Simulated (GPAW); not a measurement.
**Molecular dynamics of C2H4Si**

C2H4Si, SMILES C1=C[SiH2]1, computed with PBEsol/dzp, UKS, dispersion D3(0), scalar-relativistic datasets (GPAW 26.7.0).

The geometry comes from this level: GFN2-xTB.

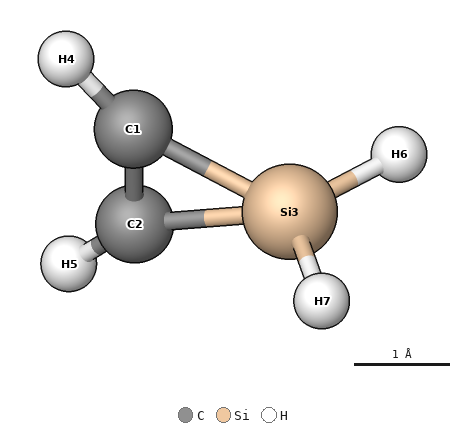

**Figure 1.** The structure as given in the input (ball-and-stick view, seen at a tilt; atoms are numbered from 1 in the order of the input). Bond lengths as drawn: C–C 1.34 Å, C–H 1.08 Å, C–Si 1.86 Å and H–Si 1.46 Å.

### The input (calc.py)
```python
import numpy as np
from ase import Atoms, units
from ase.calculators.mixing import SumCalculator
from ase.md.velocitydistribution import MaxwellBoltzmannDistribution, Stationary, ZeroRotation
from ase.md.verlet import VelocityVerlet
from ase.units import Bohr
from dftd3.ase import DFTD3
from gpaw import GPAW, setup_paths
from gpaw.atom.configurations import parameters
from gpaw.atom.generator import Generator

# Structure
positions_bohr = np.array(
              [[ -1.619949,  -0.873847,  -0.503971],
               [  0.547643,  -0.527007,  -1.751436],
               [  0.694909,   0.907730,   1.458358],
               [ -3.407630,  -1.764702,  -0.879384],
               [  1.277530,  -1.014254,  -3.585207],
               [  0.444010,   3.627915,   1.780424],
               [  2.063486,  -0.355817,   3.481197]])
mol = Atoms('CCSiHHHH', positions=positions_bohr * Bohr)
mol.center(vacuum=5.0)

# PAW datasets for this functional
for symbol in ['C', 'H', 'Si']:
    Generator(symbol, xcname='PBEsol', scalarrel=True, nofiles=True, txt=None).run(**parameters[symbol])
setup_paths.insert(0, '.')

# GPAW settings
dft = GPAW(mode='lcao',
           basis='dzp',
           h=0.25,
           xc='PBEsol',
           spinpol=True,
           maxiter=100,
           symmetry='off',
           txt='run.txt')
mol.calc = SumCalculator([DFTD3(method='PBEsol', damping='d3zero'), dft])

rng = np.random.default_rng(661)
MaxwellBoltzmannDistribution(mol, temperature_K=300, rng=rng)
Stationary(mol)
ZeroRotation(mol)
dyn = VelocityVerlet(mol, timestep=0.5 * units.fs, trajectory='md.traj', logfile='-')
dyn.run(20)
```

Machine: 1 thread of Arm Neoverse V2, 24 GiB of memory available, shared host.

Run as:
```bash
python calc.py > calc.log
```

### The program's output
```
DeprecationWarning: Use thermalize_momenta
Time[ps]      Etot[eV]     Epot[eV]     Ekin[eV]    T[K]
0.0000         -33.7993     -34.0777       0.2784   307.7
0.0005         -33.7971     -34.0179       0.2208   244.1
0.0010         -33.7956     -33.9651       0.1696   187.4
0.0015         -33.7950     -33.9425       0.1475   163.0
0.0020         -33.7957     -33.9582       0.1625   179.6
0.0025         -33.7973     -34.0026       0.2054   227.0
0.0030         -33.7992     -34.0510       0.2518   278.3
0.0035         -33.7995     -34.0760       0.2765   305.6
0.0040         -33.7982     -34.0697       0.2715   300.1
0.0045         -33.7976     -34.0440       0.2464   272.3
0.0050         -33.7977     -34.0070       0.2093   231.3
0.0055         -33.7973     -33.9601       0.1628   179.9
0.0060         -33.7966     -33.9103       0.1136   125.6
0.0065         -33.7961     -33.8692       0.0731    80.8
0.0070         -33.7958     -33.8461       0.0503    55.5
0.0075         -33.7958     -33.8454       0.0496    54.8
0.0080         -33.7962     -33.8670       0.0709    78.3
0.0085         -33.7969     -33.9050       0.1081   119.5
0.0090         -33.7977     -33.9479       0.1502   166.0
0.0095         -33.7979     -33.9839       0.1861   205.6
0.0100         -33.7979     -34.0086       0.2107   232.8
```

### Trajectory as extended XYZ (Å, eV, eV/Å), 21 frames, from step=0 to step=20
```
7
Properties=species:S:1:pos:R:3:forces:R:3 step=0 time_fs=0.0 energy=-34.07773 temperature=307.7
C     5.9460    5.4714    6.6305    0.8363   0.7765   0.8632
C     7.0930    5.6550    5.9704    0.1037   0.5356   1.2344
Si    7.1710    6.4142    7.6689   -0.7069  -0.9112  -1.4825
H     5.0000    5.0000    6.4319   -0.8094  -0.4722  -0.1143
H     7.4793    5.3971    5.0000    0.7521  -0.5343  -1.3658
H     7.0382    7.8537    7.8394   -0.3809   0.7792  -0.0138
H     7.8952    5.7455    8.7394    0.1801  -0.3643   0.9191
7
Properties=species:S:1:pos:R:3:forces:R:3 step=1 time_fs=0.5 energy=-34.01793 temperature=244.1
C     5.9439    5.4702    6.6285    1.4092   1.0270   0.9829
C     7.0944    5.6541    5.9702   -0.3269   0.7407   2.0792
Si    7.1716    6.4142    7.6695   -0.7578  -0.8488  -1.5157
H     5.0111    4.9996    6.4301   -1.3768  -0.6651  -0.1752
H     7.4578    5.4100    5.0106    1.0772  -0.7896  -2.1193
H     7.0430    7.8604    7.8351   -0.3612   0.5792  -0.0714
H     7.8936    5.7514    8.7467    0.1777  -0.4393   0.8973
7
Properties=species:S:1:pos:R:3:forces:R:3 step=2 time_fs=1.0 energy=-33.96512 temperature=187.4
C     5.9420    5.4692    6.6266    1.8220   1.2031   1.0809
C     7.0957    5.6533    5.9704   -0.6425   0.8835   2.7150
Si    7.1721    6.4141    7.6699   -0.7809  -0.7717  -1.4970
H     5.0189    4.9977    6.4280   -1.8067  -0.7754  -0.2150
H     7.4389    5.4210    5.0162    1.0561  -0.8620  -2.6694
H     7.0469    7.8686    7.8307   -0.3294   0.3506  -0.1234
H     7.8924    5.7562    8.7561    0.1455  -0.4866   0.7742
7
Properties=species:S:1:pos:R:3:forces:R:3 step=3 time_fs=1.5 energy=-33.94254 temperature=163.0
C     5.9406    5.4685    6.6249    2.0063   1.2715   1.1491
C     7.0968    5.6527    5.9712   -0.7991   0.9385   3.0014
Si    7.1725    6.4140    7.6702   -0.7776  -0.6882  -1.4284
H     5.0224    4.9939    6.4253   -1.9750  -0.7706  -0.2198
H     7.4225    5.4300    5.0154    0.9406  -0.8217  -2.9738
H     7.0500    7.8776    7.8259   -0.2977   0.1478  -0.1636
H     7.8916    5.7599    8.7674    0.0949  -0.4961   0.5418
7
Properties=species:S:1:pos:R:3:forces:R:3 step=4 time_fs=2.0 energy=-33.95823 temperature=179.6
C     5.9395    5.4679    6.6235    1.9374   1.2177   1.1826
C     7.0978    5.6523    5.9725   -0.7865   0.8976   2.8617
Si    7.1729    6.4137    7.6703   -0.7528  -0.6028  -1.3176
H     5.0211    4.9883    6.4222   -1.8469  -0.6379  -0.1790
H     7.4083    5.4370    5.0075    0.8310  -0.6841  -2.9502
H     7.0524    7.8869    7.8208   -0.2638   0.0135  -0.1868
H     7.8910    5.7623    8.7800    0.0360  -0.4650   0.2561
7
Properties=species:S:1:pos:R:3:forces:R:3 step=5 time_fs=2.5 energy=-34.00262 temperature=227.0
C     5.9388    5.4677    6.6223    1.6451   1.0549   1.1841
C     7.0987    5.6521    5.9745   -0.6333   0.7757   2.3148
Si    7.1733    6.4135    7.6704   -0.7132  -0.5158  -1.1759
H     5.0154    4.9811    6.4185   -1.4684  -0.4224  -0.1099
H     7.3962    5.4423    4.9925    0.7543  -0.4937  -2.4832
H     7.0542    7.8963    7.8152   -0.2326  -0.0596  -0.1877
H     7.8905    5.7637    8.7932   -0.0210  -0.4010  -0.0051
7
Properties=species:S:1:pos:R:3:forces:R:3 step=6 time_fs=3.0 energy=-34.05100 temperature=278.3
C     5.9384    5.4676    6.6214    1.2014   0.8168   1.1613
C     7.0994    5.6521    5.9769   -0.3964   0.6039   1.4771
Si    7.1735    6.4132    7.6703   -0.6656  -0.4263  -1.0155
H     5.0063    4.9729    6.4147   -0.9184  -0.1732  -0.0078
H     7.3858    5.4465    4.9715    0.6839  -0.2855  -1.5473
H     7.0555    7.9056    7.8092   -0.2088  -0.0782  -0.1603
H     7.8899    5.7641    8.8064   -0.0806  -0.3269  -0.1528
7
Properties=species:S:1:pos:R:3:forces:R:3 step=7 time_fs=3.5 energy=-34.07598 temperature=305.6
C     5.9383    5.4678    6.6207    0.6926   0.5452   1.1244
C     7.1000    5.6521    5.9796   -0.1422   0.4216   0.5271
Si    7.1737    6.4128    7.6702   -0.6151  -0.3345  -0.8472
H     4.9949    4.9643    6.4108   -0.3419   0.0636   0.1037
H     7.3771    5.4500    4.9469    0.5982  -0.0760  -0.4513
H     7.0562    7.9146    7.8028   -0.1843  -0.0750  -0.0994
H     7.8892    5.7637    8.8192   -0.1454  -0.2580  -0.1886
7
Properties=species:S:1:pos:R:3:forces:R:3 step=8 time_fs=4.0 energy=-34.06974 temperature=300.1
C     5.9384    5.4680    6.6202    0.1928   0.2775   1.0818
C     7.1006    5.6523    5.9824    0.0842   0.2579  -0.3820
Si    7.1739    6.4125    7.6700   -0.5651  -0.2408  -0.6786
H     4.9827    4.9559    6.4071    0.1065   0.2426   0.2069
H     7.3698    5.4533    4.9212    0.5249   0.1247   0.3183
H     7.0565    7.9235    7.7961   -0.1628  -0.0864  -0.0134
H     7.8881    5.7627    8.8316   -0.1958  -0.1822  -0.1620
7
Properties=species:S:1:pos:R:3:forces:R:3 step=9 time_fs=4.5 energy=-34.04398 temperature=272.3
C     5.9384    5.4683    6.6199   -0.2503   0.0365   1.0385
C     7.1012    5.6525    5.9851    0.2605   0.1243  -1.1786
Si    7.1740    6.4121    7.6697   -0.5176  -0.1474  -0.5151
H     4.9707    4.9480    6.4040    0.3932   0.3578   0.2799
H     7.3638    5.4569    4.8962    0.4678   0.2820   0.6836
H     7.0564    7.9321    7.7895   -0.1400  -0.1397   0.0848
H     7.8865    5.7612    8.8436   -0.2261  -0.0963  -0.1290
7
Properties=species:S:1:pos:R:3:forces:R:3 step=10 time_fs=5.0 energy=-34.00702 temperature=231.3
C     5.9384    5.4686    6.6199   -0.6136  -0.1680   0.9951
C     7.1019    5.6527    5.9876    0.3836   0.0211  -1.8347
Si    7.1740    6.4117    7.6694   -0.4737  -0.0576  -0.3608
H     4.9597    4.9410    6.4015    0.5595   0.4343   0.3324
H     7.3589    5.4611    4.8729    0.4090   0.3776   1.1303
H     7.0559    7.9405    7.7830   -0.1317  -0.2440   0.1831
H     7.8844    5.7595    8.8552   -0.2399  -0.0078  -0.1270
7
Properties=species:S:1:pos:R:3:forces:R:3 step=11 time_fs=5.5 energy=-33.96011 temperature=179.9
C     5.9383    5.4688    6.6200   -0.8878  -0.3328   0.9508
C     7.1027    5.6529    5.9897    0.4544  -0.0523  -2.3367
Si    7.1741    6.4113    7.6691   -0.4347   0.0242  -0.2190
H     4.9501    4.9350    6.3998    0.6785   0.5015   0.3822
H     7.3550    5.4663    4.8523    0.3608   0.4474   1.7621
H     7.0552    7.9482    7.7770   -0.1283  -0.3822   0.2568
H     7.8817    5.7578    8.8666   -0.2518   0.0660  -0.1911
7
Properties=species:S:1:pos:R:3:forces:R:3 step=12 time_fs=6.0 energy=-33.91027 temperature=125.6
C     5.9380    5.4690    6.6203   -1.0705  -0.4572   0.9053
C     7.1035    5.6532    5.9914    0.4728  -0.0980  -2.6786
Si    7.1740    6.4109    7.6687   -0.4023   0.0939  -0.0937
H     4.9420    4.9303    6.3990    0.7891   0.5564   0.4163
H     7.3519    5.4726    4.8359    0.3404   0.4704   2.2686
H     7.0541    7.9551    7.7715   -0.1321  -0.5261   0.3089
H     7.8785    5.7563    8.8775   -0.2525   0.1257  -0.3439
7
Properties=species:S:1:pos:R:3:forces:R:3 step=13 time_fs=6.5 energy=-33.86920 temperature=80.8
C     5.9375    5.4691    6.6208   -1.1611  -0.5407   0.8589
C     7.1044    5.6534    5.9925    0.4415  -0.1201  -2.8675
Si    7.1740    6.4105    7.6683   -0.3787   0.1483   0.0103
H     4.9359    4.9268    6.3993    0.8904   0.6042   0.4391
H     7.3497    5.4799    4.8249    0.3261   0.4242   2.5548
H     7.0527    7.9606    7.7669   -0.1379  -0.6627   0.3419
H     7.8746    5.7551    8.8876   -0.2242   0.1684  -0.5469
7
Properties=species:S:1:pos:R:3:forces:R:3 step=14 time_fs=7.0 energy=-33.84605 temperature=55.5
C     5.9368    5.4691    6.6215   -1.1600  -0.5831   0.8119
C     7.1055    5.6536    5.9930    0.3636  -0.1223  -2.9127
Si    7.1739    6.4101    7.6680   -0.3653   0.1849   0.0883
H     4.9319    4.9248    6.4006    0.9536   0.6341   0.4560
H     7.3482    5.4883    4.8201    0.3279   0.3113   2.6450
H     7.0510    7.9646    7.7630   -0.1457  -0.7689   0.3642
H     7.8701    5.7542    8.8964   -0.1629   0.2080  -0.7558
7
Properties=species:S:1:pos:R:3:forces:R:3 step=15 time_fs=7.5 energy=-33.84536 temperature=54.8
C     5.9358    5.4690    6.6224   -1.0684  -0.5847   0.7646
C     7.1066    5.6537    5.9930    0.2428  -0.1065  -2.8190
Si    7.1738    6.4097    7.6676   -0.3630   0.2025   0.1369
H     4.9301    4.9243    6.4029    0.9634   0.6408   0.4589
H     7.3475    5.4975    4.8215    0.3451   0.1509   2.5883
H     7.0490    7.9668    7.7600   -0.1595  -0.8288   0.3776
H     7.8653    5.7539    8.9034   -0.1010   0.2454  -0.8968
7
Properties=species:S:1:pos:R:3:forces:R:3 step=16 time_fs=8.0 energy=-33.86702 temperature=78.3
C     5.9347    5.4687    6.6234   -0.8917  -0.5450   0.7205
C     7.1077    5.6538    5.9923    0.0818  -0.0734  -2.5832
Si    7.1737    6.4094    7.6672   -0.3720   0.2012   0.1545
H     4.9307    4.9254    6.4064    0.9128   0.6231   0.4457
H     7.3476    5.5070    4.8292    0.3844  -0.0244   2.3781
H     7.0465    7.9669    7.7579   -0.1778  -0.8362   0.3845
H     7.8603    5.7542    8.9082   -0.0351   0.2567  -0.9692
7
Properties=species:S:1:pos:R:3:forces:R:3 step=17 time_fs=8.5 energy=-33.90503 temperature=119.5
C     5.9333    5.4684    6.6245   -0.6313  -0.4653   0.6759
C     7.1089    5.6540    5.9912   -0.1185  -0.0256  -2.1981
Si    7.1735    6.4090    7.6669   -0.3909   0.1821   0.1414
H     4.9334    4.9280    6.4109    0.8042   0.5850   0.4144
H     7.3487    5.5164    4.8426    0.4431  -0.2123   1.9313
H     7.0437    7.9651    7.7567   -0.1976  -0.7914   0.3880
H     7.8551    5.7550    8.9107    0.0341   0.2448  -0.9883
7
Properties=species:S:1:pos:R:3:forces:R:3 step=18 time_fs=9.0 energy=-33.94790 temperature=166.0
C     5.9318    5.4679    6.6258   -0.2955  -0.3477   0.6323
C     7.1100    5.6541    5.9896   -0.3571   0.0353  -1.6584
Si    7.1733    6.4087    7.6666   -0.4183   0.1474   0.0996
H     4.9381    4.9319    6.4164    0.6466   0.5318   0.3514
H     7.3508    5.5253    4.8605    0.5017  -0.3511   1.2889
H     7.0403    7.9614    7.7565   -0.2146  -0.6998   0.3925
H     7.8501    5.7565    8.9109    0.0943   0.2135  -0.9604
7
Properties=species:S:1:pos:R:3:forces:R:3 step=19 time_fs=9.5 energy=-33.98392 temperature=205.6
C     5.9303    5.4674    6.6272    0.1061  -0.1951   0.5910
C     7.1111    5.6542    5.9877   -0.6302   0.1068  -0.9724
Si    7.1730    6.4084    7.6663   -0.4524   0.1000   0.0320
H     4.9443    4.9371    6.4228    0.4607   0.4682   0.2426
H     7.3541    5.5334    4.8816    0.5856  -0.4435   0.6455
H     7.0365    7.9560    7.7572   -0.2250  -0.5745   0.4001
H     7.8452    5.7584    8.9087    0.1418   0.1647  -0.8898
7
Properties=species:S:1:pos:R:3:forces:R:3 step=20 time_fs=10.0 energy=-34.00855 temperature=232.8
C     5.9287    5.4668    6.6287    0.5609  -0.0113   0.5546
C     7.1120    5.6543    5.9856   -0.9308   0.1863  -0.1600
Si    7.1727    6.4081    7.6659   -0.4913   0.0439  -0.0569
H     4.9516    4.9435    6.4298    0.2697   0.4071   0.0925
H     7.3589    5.5404    4.9042    0.6902  -0.5099   0.1811
H     7.0321    7.9492    7.7589   -0.2188  -0.4337   0.4046
H     7.8407    5.7608    8.9044    0.1786   0.0977  -0.7737
```

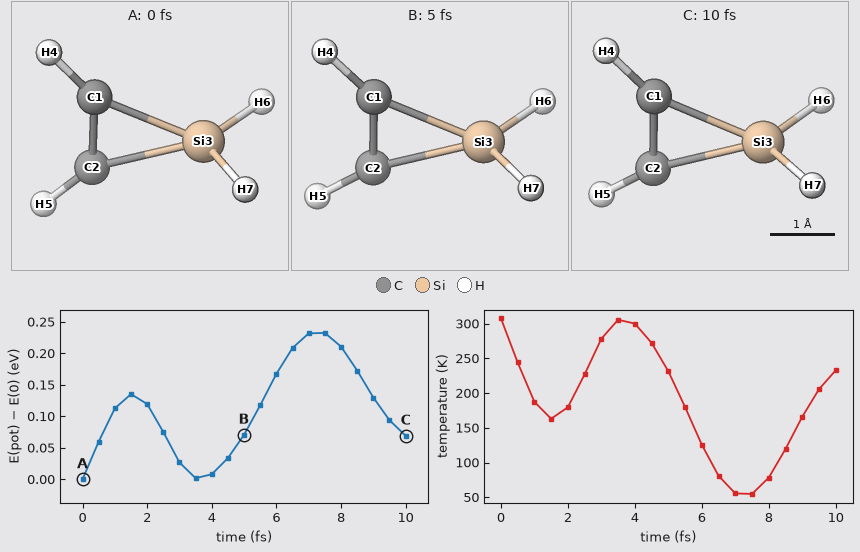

**Figure 2.** Frames of the molecular dynamics (ball-and-stick, seen at a tilt) above the curves, on which the letters mark them. The trajectory kept here has 21 frames over 10 fs. The temperature starts at 308 K, ranges from 55 to 308 K and averages 139 K over the second half. The potential energy ends 0.069 eV above its first value. After an unweighted best fit of the last frame on the first, the root-mean-square displacement is 0.11 Å, and H7 has moved furthest (0.18 Å).

### Results in brief

- outcome: finished
- mean temperature over the second half: 139 K
- trajectory: 21 frames kept, 10 fs
- basis functions (step not recorded): 59
- wall time: 2.1 min
- peak memory: 0.59 GiB

### Remarks

Settings noted for this run: h set to 0.25 (from 0.2); spinpol set to true. Further notes kept with the run: datasets made with stock radii, not tested. On so coarse a grid the energy depends on the position of the molecule, which gives spurious forces. So short a trajectory is not equilibrated.
